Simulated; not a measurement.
CH₆GeO···H₂

The calculation's input:

```
crystal:
  periodic: [false, false, false]
  atoms:
    - {symbol: Ge, position_ang: [-1.314114, 0.722512, -0.802036]}
    - {symbol: H, position_ang: [3.193153, -0.622314, -1.014558]}
    - {symbol: H, position_ang: [-0.950406, 1.121892, -2.234004]}
    - {symbol: H, position_ang: [-1.683007, 1.941564, 0.066037]}
    - {symbol: H, position_ang: [-2.453593, -0.314562, -0.758136]}
    - {symbol: H, position_ang: [2.474070, -0.441686, -0.911762]}
    - {symbol: O, position_ang: [0.165001, -0.021630, -0.146997]}
    - {symbol: C, position_ang: [0.135722, -0.494543, 1.176936]}
    - {symbol: H, position_ang: [1.119068, -0.910555, 1.409647]}
    - {symbol: H, position_ang: [-0.074476, 0.306712, 1.898305]}
    - {symbol: H, position_ang: [-0.611418, -1.287488, 1.316668]}
basis:
  gaussian: {orbitals: def2-TZVPP}
hamiltonian: {xc: pbe0, dispersion: d4}
output: {orbitals: {seedname: orbitals}}
```

Command:

```sh
dft run in.yaml --threads 4 --pin off --events-out ev --progress --plain --max-ram 9574MiB
```

The product side of a reaction path; geometry: PBE0-D4/def2-TZVP.

These are results of RKS PBE0-D4/def2-TZVPP, not measurements.

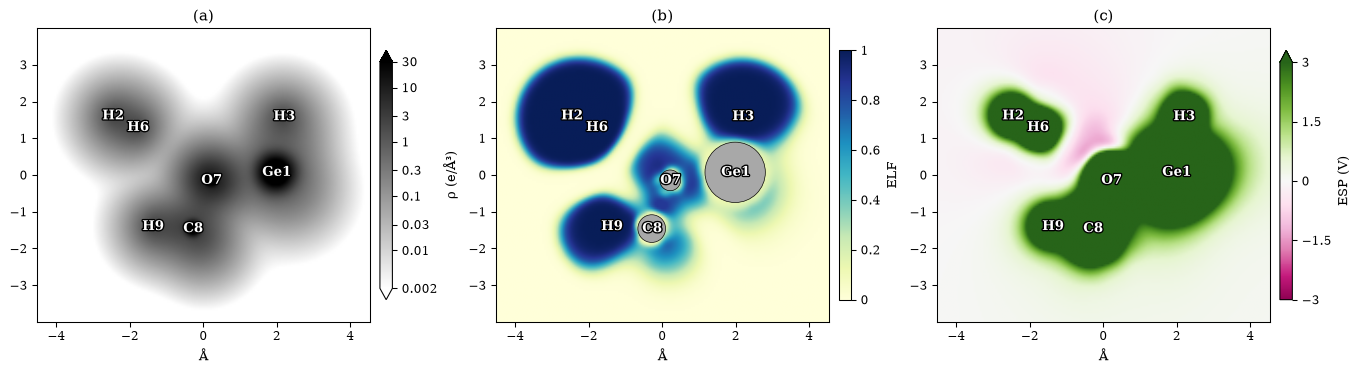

Figure 1. (a) total electron density; (b) ELF; (c) electrostatic potential on the plane of atoms H3, Ge1 and O7. Grey discs cover the atomic cores in the ELF map.

Read the bonding off the picture.

The plane passes through Ge, H, O and C nuclei. O7···H6 (2.47 Å): the density falls to about 0.06 e/Å³ on the way; the ELF dips to about 0 between them: a weak contact between the two molecules. C–O (1.41 Å): ρ is about 2 e/Å³ halfway, with its minimum of 1.8 e/Å³ about 0.5 Å from C; the ELF peaks at about 0.85 between the atoms, as expected for a polar covalent bond. Ge–O (1.78 Å): ρ is about 0.99 e/Å³ halfway; the ELF peaks at about 0.85 in the valence shell of O, 0.6 Å from its nucleus, and is about 0.35 at the midpoint. H–H (0.75 Å): ρ is about 1.8 e/Å³ halfway; the ELF peaks at about 1 between the atoms. C–H (1.09 Å): ρ is about 2.1 e/Å³ halfway; the ELF climbs to about 1 towards the hydrogen, as it does in any bond to H: an ordinary covalent bond to hydrogen. The ELF also peaks beside O7, away from the bonds: lone-pair regions. Outside the dense part of the complex the potential is most negative (−1.3 V) near O7.

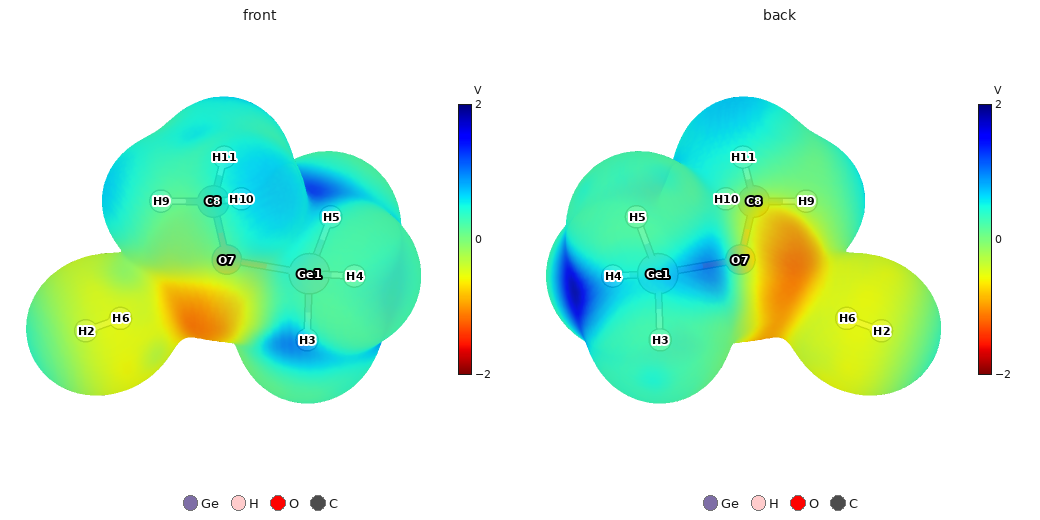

Figure 2. The electrostatic potential painted on the density surface at 0.002 e/bohr³, seen from the front and from behind; red is negative and blue positive.

Which sites attract a positive test charge, and which a negative one?

A positive charge is drawn to the negative regions and a negative charge to the positive ones. The most negative region (about −1.1 V, or −25 kcal/mol for a unit charge) lies over O7, the most positive (about +1.6 V, or +37 kcal/mol for a unit charge) over Ge1. O7 is a likely acceptor of a hydrogen bond.

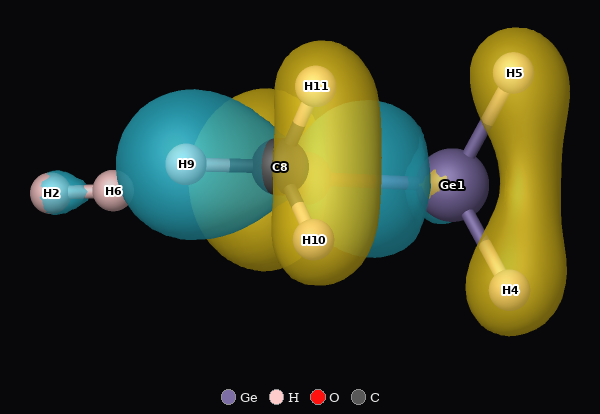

Figure 3. The HOMO−1 at ±0.1 Å⁻³ᐟ² (yellow and cyan are the two phases), seen from one side.

Where does this orbital lie, and at what energy?

It lies mainly on O7 (about 50 %), C8 (about 15 %), Ge1 (about 10 %) and H9 (about 10 %). Its energy is −8.66 eV.

Run time: the PBE0-D4/def2-TZVPP run behind this (11 atoms in its input) took 1.6 s (wall time) on 4 threads of Arm Neoverse V2. The host was shared with other jobs. The program was a development build.
